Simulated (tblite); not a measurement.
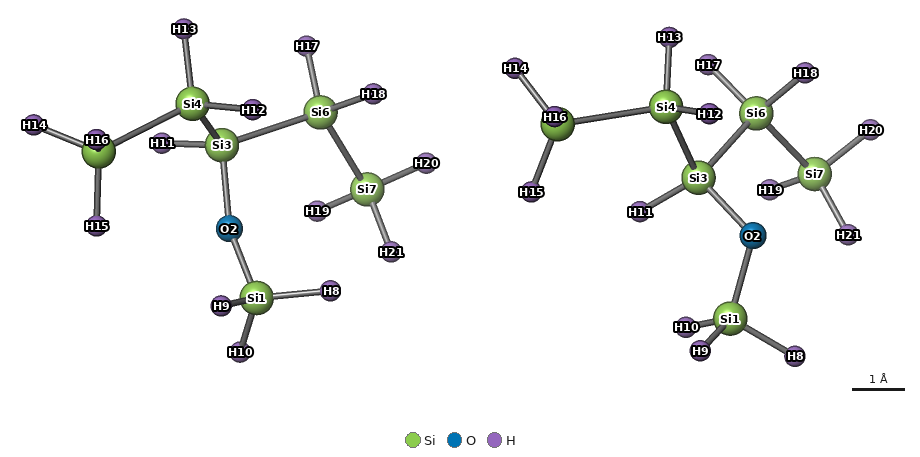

Two geometries of Si6H14O, drawn at one scale. One is the start of a relaxation, the other its converged end. A ball-and-stick model, seen from a free direction.

Theory: GFN2-xTB geometry optimisation, gas phase in tblite 0.8.0. 

Which of the two is the end point?

Answer. The left one is the relaxed one. The largest move after the best rigid fit is that of the O atom, 1.59 Å. By element the largest moves are O 1.59 Å, H 1.56 Å, Si 0.84 Å. Some distances before and after: Si–Si 2.853 → 3.183 Å, O–Si 1.709 → 1.608 Å, Si–Si 2.221 → 2.320 Å, O–Si 1.720 → 1.648 Å. Among the angles between lasting bonds that change: Si–O–Si 112.6° → 155.7°, Si–Si–Si 106.0° → 123.2°, O–Si–H 111.5° → 99.6°. Among other motions, groups turn about O–Si by about 175°, O–Si by about 170°, Si–Si by about 45°. After 180 geometry steps the energy has fallen by 27.1 kcal/mol. Cost: 2.6 s on 1 thread of Arm Neoverse V1 (shared host).
